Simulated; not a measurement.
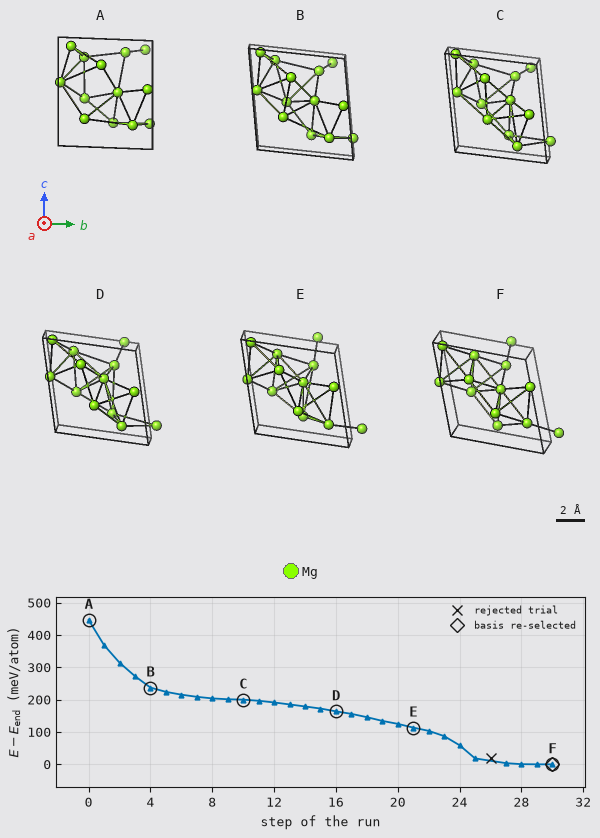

Frames of a relaxation of an amorphous cell of composition Mg (coarse preliminary run), marked on the history of the run. Style: ball-and-stick. Shown: the cell of the calculation, reduced to other axes, along the a axis. Lengths and directions refer to the drawn axes.

Case: atoms packed at random at 1.25 times the crystal's volume.

These are results of an electronic-structure code, DFT PBE, scalar-relativistic, plane waves, PAW, not measurements.

Input
```yaml
crystal:
  lattice:
    - [7.947112, 0.116567, -0.196222]
    - [0.116567, 6.96485, 0.594617]
    - [-0.196222, 0.594617, 6.789823]
  atoms:
    - { symbol: Mg, position: [0.9150515451, 0.0766069607, 0.0265734405] }
    - { symbol: Mg, position: [0.2160299258, 0.2113779531, 0.7924397593] }
    - { symbol: Mg, position: [0.512598892, 0.3684472881, 0.6302634197] }
    - { symbol: Mg, position: [0.4465187425, 0.7213152471, 0.2595444724] }
    - { symbol: Mg, position: [0.8841517452, 0.2874490871, 0.3464525796] }
    - { symbol: Mg, position: [0.2359219774, 0.0307213314, 0.3788494993] }
    - { symbol: Mg, position: [0.7608756416, 0.5443302313, 0.9226581813] }
    - { symbol: Mg, position: [0.2316889055, 0.4165661, 0.1540262022] }
    - { symbol: Mg, position: [0.5865286853, 0.9800146531, 0.5635824136] }
    - { symbol: Mg, position: [0.9231834256, 0.8653066099, 0.7039243069] }
    - { symbol: Mg, position: [0.2577234848, 0.7227979391, 0.8052780212] }
    - { symbol: Mg, position: [0.5502204422, 0.0533273492, 0.9661981535] }
    - { symbol: Mg, position: [0.8264138609, 0.7272867546, 0.2973266994] }
  symmetry: { detect: false }
basis:
  ecutwfc: 420
kpoints:
  mp_grid: { grid: [2, 2, 2], shift: [0.5, 0.5, 0.5] }
hamiltonian:
  xc: pbe
scf:
  occupations: { method: gaussian, width: 0.1 }
  lower_state_search: "off"
output:
  forces: true
  stress: true
  eigenvalues: true
relax:
  adjacent_minimum: "off"
  f_tol: 0.04
  max_steps: 70
  cell: { stress_tol: 0.3 }
```

Command:
```bash
dft run input.yaml --threads 2 --pin off --max-ram 4096MiB --backend cpu --events-out ev --progress --plain --runs-dir out
```

Question: Describe the path.

Answer: After 28 accepted moves (30 points after the start) the energy has fallen by 447 meV per atom. The largest force component goes from 0.86 to 0.0068 eV/Å. Pressure: −0.29 GPa at the start and 0.02 GPa at the end. The line search rejected the trial step at point 26 of the run. The SCF was repeated once at an unchanged geometry on a basis and grid sized afresh for the cell, which shifted the energy by 0.1 meV per atom at most. The atom that moves furthest relative to the cell is Mg11 (1.62 Å roughly along [1 3 1]). The volume changes by −19.7 %, with a 6.819 → 7.130 Å (+4.6 %), b 6.991 → 7.130 Å (+2.0 %), c 7.950 → 7.130 Å (−10.3 %), α 91.7° → 107.3°, β 93.0° → 107.3°, γ 99.9° → 107.3°. Some distances before and after: Mg9–Mg11 7.011 → 3.206 Å, Mg8–Mg12 6.836 → 3.207 Å, Mg5–Mg11 6.406 → 3.203 Å, Mg1–Mg9 6.267 → 3.200 Å. Among the angles between lasting bonds that change: Mg1–Mg6–Mg9 159.8° → 60.2°, Mg6–Mg1–Mg12 143.6° → 60.3°, Mg1–Mg12–Mg4 107.1° → 179.7°. From step 0 to 4: Mg11 moves most (0.66 Å), volume −11.6 %, energy −210 meV per atom. From step 4 to 10: Mg12 moves most (0.68 Å), volume −0.3 %, energy −37.4 meV per atom. From step 10 to 16: Mg12 moves most (0.98 Å), volume −2.5 %, energy −36.2 meV per atom. From step 16 to 21: Mg8 moves most (0.77 Å), volume −2.9 %, energy −50.3 meV per atom. From step 21 to 30: Mg9 moves most (0.62 Å), volume −3.7 %, energy −114 meV per atom.

Limits of the set-up: the k-point mesh is coarse for a cell with partly filled bands; the periodic images lie only 6.8 Å apart, so the values are limited by the cell's size.

Run time: the PBE cell relaxation behind this (13 atoms in its input) took 2.9 min (wall time) on 2 threads of Arm Neoverse V2, with a peak memory of 0.59 GiB. The host was shared, and the program was a development build.
